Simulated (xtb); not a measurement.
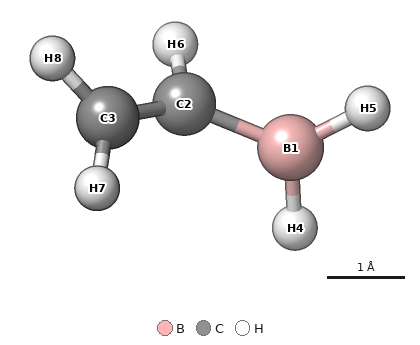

Fig. 1: The input geometry (ball-and-stick view, seen at a tilt; atoms are numbered from 1 in the order of the input). Bond lengths as drawn: B–C 1.51 Å, B–H 1.17 to 1.18 Å, C–C 1.34 Å and C–H 1.08 to 1.10 Å.

# Frequency calculation of C$_{2}$H$_{5}$B (charge +1)

C$_{2}$H$_{5}$B, charge +1, multiplicity 2, SMILES B[CH+][CH2], computed with GFN2-xTB (xtb 6.7.1).

The geometry was optimised with GFN2-xTB.

The program's output
```
* xtb version 6.7.1
   ID    Z sym.   atoms
    1    5 b      1
    2    6 c      2, 3
    3    1 h      4-8

           -------------------------------------------------
          |                Calculation Setup                |
           -------------------------------------------------

          program call               : xtb coord -I detailed.inp --gfn 2 --hess
          coordinate file            : coord
          omp threads                :                     1

           -------------------------------------------------
          |                 G F N 2 - x T B                 |
           -------------------------------------------------

      * Hamiltonian:
        H0-scaling (s, p, d)           1.850000    2.230000    2.230000
        zeta-weighting                 0.500000
      * Dispersion:
        s8                             2.700000
        a1                             0.520000
        a2                             5.000000
        s9                             5.000000
      * Repulsion:
        kExp                           1.500000    1.000000
        rExp                           1.000000
      * Coulomb:
        alpha                          2.000000
        third order                    shell-resolved
        anisotropic                    true
        a3                             3.000000
        a5                             4.000000
        cn-shift                       1.200000
        cn-exp                         4.000000
        max-rad                        5.000000

          ...................................................
          :                      SETUP                      :
          :.................................................:
          :  # basis functions                  17          :
          :  # atomic orbitals                  17          :
          :  # shells                           11          :
          :  # electrons                        15          :
          :  max. iterations                   250          :
          :  Hamiltonian                  GFN2-xTB          :
          :  restarted?                      false          :
          :  GBSA solvation                  false          :
          :  PC potential                    false          :
          :  electronic temp.          300.0000000     K    :
          :  accuracy                    1.0000000          :
          :  -> integral cutoff          0.2500000E+02      :
          :  -> integral neglect         0.1000000E-07      :
          :  -> SCF convergence          0.1000000E-05 Eh   :
          :  -> wf. convergence          0.1000000E-03 e    :
          :  Broyden damping             0.4000000          :
          :  net charge                          1          :
          :  unpaired electrons                  1          :
          ...................................................

 iter      E             dE          RMSdq      gap      omega  full diag
   1     -7.5891195 -0.758912E+01  0.944E+00    3.23       0.0  T
   2     -7.6221041 -0.329846E-01  0.580E+00    2.74       1.0  T
   3     -7.6193576  0.274652E-02  0.116E+00    3.13       1.0  T
   4     -7.6204747 -0.111711E-02  0.114E+00    2.74       1.0  T
   5     -7.6273995 -0.692479E-02  0.205E-01    3.11       1.0  T
   6     -7.6275116 -0.112135E-03  0.145E-01    3.04       1.0  T
   7     -7.6276009 -0.893139E-04  0.570E-02    3.05       1.0  T
   8     -7.6276043 -0.340013E-05  0.348E-02    3.07       1.0  T
   9     -7.6276159 -0.116312E-04  0.526E-03    3.06       6.7  T
  10     -7.6276159  0.448211E-07  0.333E-03    3.06      10.6  T
  11     -7.6276160 -0.109338E-06  0.833E-04    3.06      42.4  T
  12     -7.6276160 -0.712247E-08  0.138E-04    3.06     256.9  T

   *** convergence criteria satisfied after 12 iterations ***

         #    Occupation            Energy/Eh            Energy/eV
      -------------------------------------------------------------
         1        2.0000           -0.8689098             -23.6442
         2        2.0000           -0.7984247             -21.7262
         3        2.0000           -0.7542605             -20.5245
         4        2.0000           -0.7328666             -19.9423
         5        2.0000           -0.7059544             -19.2100
         6        2.0000           -0.6962448             -18.9458
         7        2.0000           -0.6675217             -18.1642
         8        1.0000           -0.6265470             -17.0492 (HOMO)
         9                         -0.5142545             -13.9936 (LUMO)
        10                         -0.4725310             -12.8582
        11                         -0.0951367              -2.5888
        12                         -0.0774040              -2.1063
        13                          0.0215721               0.5870
       ...                                ...                  ...
        17                          0.3527752               9.5995
      -------------------------------------------------------------
                  HL-Gap            0.1122925 Eh            3.0556 eV
             Fermi-level           -0.6087176 Eh          -16.5640 eV

 SCC (total)                   0 d,  0 h,  0 min,  0.006 sec
 SCC setup                      ...        0 min,  0.000 sec (  2.194%)
 Dispersion                     ...        0 min,  0.000 sec (  1.183%)
 classical contributions        ...        0 min,  0.000 sec (  0.471%)
 integral evaluation            ...        0 min,  0.001 sec (  9.668%)
 iterations                     ...        0 min,  0.003 sec ( 60.187%)
 molecular gradient             ...        0 min,  0.001 sec ( 22.255%)
 printout                       ...        0 min,  0.000 sec (  3.653%)

         :::::::::::::::::::::::::::::::::::::::::::::::::::::
         ::                     SUMMARY                     ::
         :::::::::::::::::::::::::::::::::::::::::::::::::::::
         :: total energy              -7.488389602907 Eh    ::
         :: gradient norm              0.000044127503 Eh/a0 ::
         :: HOMO-LUMO gap              3.055634883878 eV    ::
         ::.................................................::
         :: SCC energy                -7.627615536334 Eh    ::
         :: -> isotropic ES            0.118860863536 Eh    ::
         :: -> anisotropic ES         -0.016767272883 Eh    ::
         :: -> anisotropic XC          0.009059449659 Eh    ::
         :: -> dispersion             -0.001887875624 Eh    ::
         :: repulsion energy           0.139225933427 Eh    ::
         :: add. restraining           0.000000000000 Eh    ::
         :: total charge               1.000000000000 e     ::
         :::::::::::::::::::::::::::::::::::::::::::::::::::::

           -------------------------------------------------
          |                Numerical Hessian                |
           -------------------------------------------------
step length          :   0.00500
SCC accuracy         :  30.00000
Hessian scale factor :   1.00000
frozen atoms in %    :   0.00000    0
RMS gradient         :   0.00004
estimated CPU  time      0.00 min

writing file <hessian>.

 projected vibrational frequencies (cm⁻¹)
eigval :       -0.00    -0.00    -0.00     0.00     0.00     0.00
eigval :      258.67   271.05   365.15   672.14   713.66   725.24
eigval :      850.46   854.73   904.42   994.24  1071.25  1296.26
eigval :     1454.50  2525.73  2652.96  2814.23  2986.09  3017.35
           -------------------------------------------------
          |                Property Printout                |
           -------------------------------------------------

    * Orbital Energies and Occupations

         #    Occupation            Energy/Eh            Energy/eV
      -------------------------------------------------------------
         1        2.0000           -0.8689099             -23.6442
         2        2.0000           -0.7984246             -21.7262
         3        2.0000           -0.7542603             -20.5245
         4        2.0000           -0.7328663             -19.9423
         5        2.0000           -0.7059540             -19.2100
         6        2.0000           -0.6962441             -18.9458
         7        2.0000           -0.6675209             -18.1642
         8        1.0000           -0.6265467             -17.0492 (HOMO)
         9                         -0.5142528             -13.9935 (LUMO)
        10                         -0.4725308             -12.8582
        11                         -0.0951367              -2.5888
        12                         -0.0774040              -2.1063
        13                          0.0215726               0.5870
        14                          0.0952044               2.5906
        15                          0.1521057               4.1390
        16                          0.1972909               5.3686
        17                          0.3527753               9.5995
      -------------------------------------------------------------
                  HL-Gap            0.1122938 Eh            3.0557 eV
             Fermi-level           -0.6087168 Eh          -16.5640 eV

     #   Z          covCN         q      C6AA      α(0)
     1   5 b        2.782     0.244    17.679     7.030
     2   6 c        2.808    -0.017    28.418     8.734
     3   6 c        2.831    -0.011    28.286     8.715
     4   1 h        0.937     0.132     1.517     1.926
     5   1 h        0.940     0.089     1.882     2.145
     6   1 h        0.923     0.206     1.071     1.618
     7   1 h        0.925     0.175     1.235     1.738
     8   1 h        0.925     0.182     1.194     1.709

 Mol. C6AA /au·bohr⁶  :        427.883174
 Mol. C8AA /au·bohr⁸  :      10830.035716
 Mol. α(0) /au        :         33.614221

Wiberg/Mayer (AO) data.
largest (>0.10) Wiberg bond orders for each atom

 ---------------------------------------------------------------------------
     #   Z sym  total        # sym  WBO       # sym  WBO       # sym  WBO
 ---------------------------------------------------------------------------
     1   5 b    3.075 --     2 c    1.143     5 h    0.909     4 h    0.801
                             3 c    0.112
     2   6 c    3.898 --     3 c    1.785     1 b    1.143     6 h    0.821
     3   6 c    3.818 --     2 c    1.785     7 h    0.913     8 h    0.905
                             1 b    0.112
     4   1 h    0.968 --     1 b    0.801
     5   1 h    0.990 --     1 b    0.909
     6   1 h    0.954 --     2 c    0.821
     7   1 h    0.968 --     3 c    0.913
     8   1 h    0.965 --     3 c    0.905
 ---------------------------------------------------------------------------

Topologies differ in total number of bonds
Writing topology from bond orders to xtbtopo.mol

molecular dipole:
                 x           y           z       tot (Debye)
 q only:       -0.134       0.127       0.018
   full:       -0.020       0.096       0.153       0.462
molecular quadrupole (traceless):
                xx          xy          yy          xz          yz          zz
 q only:        1.420      -4.259       1.252       3.644      -1.353      -2.672
  q+dip:        1.700      -4.086       1.673       4.414      -1.248      -3.373
   full:        1.014      -3.895       1.475       3.407      -0.113      -2.489

           -------------------------------------------------
          |               Frequency Printout                |
           -------------------------------------------------
 projected vibrational frequencies (cm⁻¹)
eigval :       -0.00    -0.00    -0.00     0.00     0.00     0.00
eigval :      258.67   271.05   365.15   672.14   713.66   725.24
eigval :      850.46   854.73   904.42   994.24  1071.25  1296.26
eigval :     1454.50  2525.73  2652.96  2814.23  2986.09  3017.35
 reduced masses (amu)
   1:  9.54   2: 10.09   3:  9.64   4:  8.18   5:  5.47   6:  8.45   7:  5.91   8:  4.83
   9:  1.52  10:  4.39  11:  3.49  12:  3.39  13:  2.54  14:  4.14  15:  3.89  16:  6.57
  17:  5.11  18:  2.07  19: 11.42  20:  1.68  21:  1.90  22:  1.78  23:  1.66  24:  1.94
Molecule has no symmetry elements
It seems to be the C1 point group
 IR intensities (km·mol⁻¹)
   1: 22.15   2: 38.79   3: 18.51   4: 19.11   5:  4.64   6: 22.53   7:218.19   8:  3.42
   9:858.42  10: 64.85  11:523.17  12:******  13: 32.45  14: 68.86  15:117.04  16: 27.57
  17: 50.76  18: 48.27  19: 92.58  20:******  21:725.38  22:175.60  23:******  24:438.88
 Raman intensities (Ä⁴*amu⁻¹)
   1:  0.00   2:  0.00   3:  0.00   4:  0.00   5:  0.00   6:  0.00   7:  0.00   8:  0.00
   9:  0.00  10:  0.00  11:  0.00  12:  0.00  13:  0.00  14:  0.00  15:  0.00  16:  0.00
  17:  0.00  18:  0.00  19:  0.00  20:  0.00  21:  0.00  22:  0.00  23:  0.00  24:  0.00
 output can be read by thermo (or use thermo option).
 writing <g98.out> molden fake output.
 recommended (thermochemical) frequency scaling factor: 1.0
           -------------------------------------------------
          |             Thermodynamic Functions             |
           -------------------------------------------------

c1  symmetry found (for desy threshold:  0.10E+00) used in thermo

          ...................................................
          :                      SETUP                      :
          :.................................................:
          :  # frequencies                          18      :
          :  # imaginary freq.                       0      :
          :  linear?                             false      :
          :  only rotor calc.                    false      :
          :  symmetry                               c1      :
          :  rotational number                       1      :
          :  scaling factor                  1.0000000      :
          :  rotor cutoff                   50.0000000 cm⁻¹ :
          :  imag. cutoff                  -20.0000000 cm⁻¹ :
          :.................................................:

    mode    ω/cm⁻¹     T·S(HO)/kcal·mol⁻¹    T·S(FR)/kcal·mol⁻¹   T·S(vib)
   ------------------------------------------------------------------------
       1    258.67    -0.49813 ( 99.86%)    -0.56920 (  0.14%)    -0.49822
       2    271.05    -0.47390 ( 99.88%)    -0.55537 (  0.12%)    -0.47400
   ------------------------------------------------------------------------

   temp. (K)  partition function   enthalpy   heat capacity  entropy
                                   cal/mol     cal/K/mol   cal/K/mol   J/K/mol
 298.15  VIB   2.74                 1177.608     10.045      5.952
         ROT  0.130E+05              888.752      2.981     21.805
         INT  0.356E+05             2066.361     13.026     27.757
         TR   0.244E+27             1481.254      4.968     36.960
         TOT                        3547.6145    17.9943    64.7174   270.7775

       T/K    H(0)-H(T)+PV         H(T)/Eh          T*S/Eh         G(T)/Eh
   ------------------------------------------------------------------------
    298.15    0.565348E-02    0.613049E-01    0.307493E-01    0.305556E-01
   ------------------------------------------------------------------------

         :::::::::::::::::::::::::::::::::::::::::::::::::::::
         ::                  THERMODYNAMIC                  ::
         :::::::::::::::::::::::::::::::::::::::::::::::::::::
         :: total free energy          -7.457834015768 Eh   ::
         ::.................................................::
         :: total energy               -7.488389603029 Eh   ::
         :: zero point energy           0.055651413044 Eh   ::
         :: G(RRHO) w/o ZPVE           -0.025095825783 Eh   ::
         :: G(RRHO) contrib.            0.030555587261 Eh   ::
         :::::::::::::::::::::::::::::::::::::::::::::::::::::

           -------------------------------------------------
          | TOTAL ENERGY               -7.488389603029 Eh   |
          | TOTAL ENTHALPY             -7.427084706391 Eh   |
          | TOTAL FREE ENERGY          -7.457834015768 Eh   |
          | GRADIENT NORM               0.000044244170 Eh/α |
          | HOMO-LUMO GAP               3.055670379009 eV   |
           -------------------------------------------------

------------------------------------------------------------------------
------------------------------------------------------------------------
 total:
 *  cpu-time:     0 d,  0 h,  0 min,  0.164 sec
 * ratio c/w:     0.984 speedup
 SCF:
 *  cpu-time:     0 d,  0 h,  0 min,  0.006 sec
 * ratio c/w:     0.999 speedup
 analytical hessian:
 *  cpu-time:     0 d,  0 h,  0 min,  0.138 sec
 * ratio c/w:     0.987 speedup
```

File vibspectrum
```
$vibrational spectrum
#  mode     symmetry     wave number   IR intensity    selection rules
#                         cm**(-1)      (km*mol⁻¹)        IR
     1                      -0.00         0.00000          -
     2                      -0.00         0.00000          -
     3                      -0.00         0.00000          -
     4                       0.00         0.00000          -
     5                       0.00         0.00000          -
     6                       0.00         0.00000          -
     7        a            258.67       218.19430         YES
     8        a            271.05         3.42373         YES
     9        a            365.15       858.42143         YES
    10        a            672.14        64.84938         YES
    11        a            713.66       523.16615         YES
    12        a            725.24      1272.45583         YES
    13        a            850.46        32.45107         YES
    14        a            854.73        68.86396         YES
    15        a            904.42       117.03815         YES
    16        a            994.24        27.56749         YES
    17        a           1071.25        50.76246         YES
    18        a           1296.26        48.27182         YES
    19        a           1454.50        92.57997         YES
    20        a           2525.73      1104.13155         YES
    21        a           2652.96       725.37605         YES
    22        a           2814.23       175.59575         YES
    23        a           2986.09      1007.32679         YES
    24        a           3017.35       438.88225         YES
$end
```

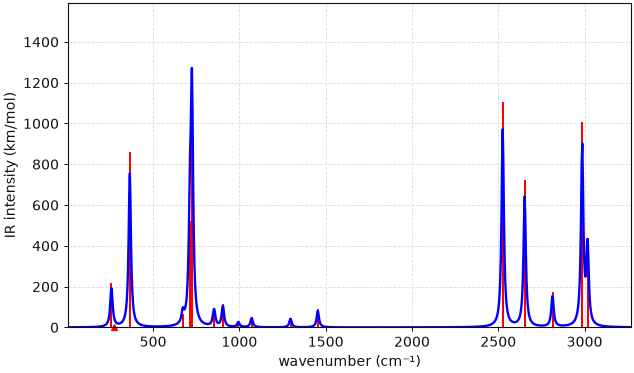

Fig. 2: Harmonic infrared spectrum, unscaled: sticks (degenerate modes added up, dark ones marked on the axis) with a Lorentzian envelope of 16 cm⁻¹ full width, scaled to the tallest stick. 18 modes from 259 to 3017 cm⁻¹, none imaginary. The strongest line is at 725 cm⁻¹ (1272 km/mol).

This output came from the following input.

Input (coord)
```
$coord
     -1.689793100640      1.467221157682     -1.150654237285  b
      0.259478294172      0.338695613317      0.607679229896  c
      1.561575183085     -1.825777792568      0.673101548330  c
     -3.771761063924      0.754699922392     -0.843063515979  h
     -1.354914734095      3.014831264705     -2.686094508066  h
      0.696307385141      1.787737605680      2.038107419931  h
      0.883182401605     -3.560981011984     -0.182698721729  h
      3.415906737396     -1.976426759224      1.543641682162  h
$end
```

File detailed.inp
```
$chrg 1
$spin 1
$hess
   sccacc=30
$end
```

Command:
```bash
xtb coord -I detailed.inp --gfn 2 --hess > xtb.out
```

Key numbers

| quantity | value |
| --- | --- |
| outcome | converged |
| electrons treated | 15 |
| total energy | −7.488390 hartree |
| dispersion energy | −0.001888 hartree |
| basis functions | 17 |
| zero-point energy | 0.055651 hartree |
| wavenumbers, lowest and highest | 259 and 3017 cm⁻¹ |
| hardware | 1 thread of Intel Xeon @ 2.50GHz (Skylake/Cascade Lake), 189 GiB of memory available, shared host |
| peak memory | 0.071 GiB |

Notes

Settings chosen away from the usual ones: method = gfn2-xtb; task = frequencies; x = {"hess_scc_accuracy": 30}; geo = {"prev": "A"}. These settings are looser than, or depart from, a standard set-up, so the numbers are not reference values for this system. The record of the run, not the program, notes: no spin polarisation: high-spin states lie too high.
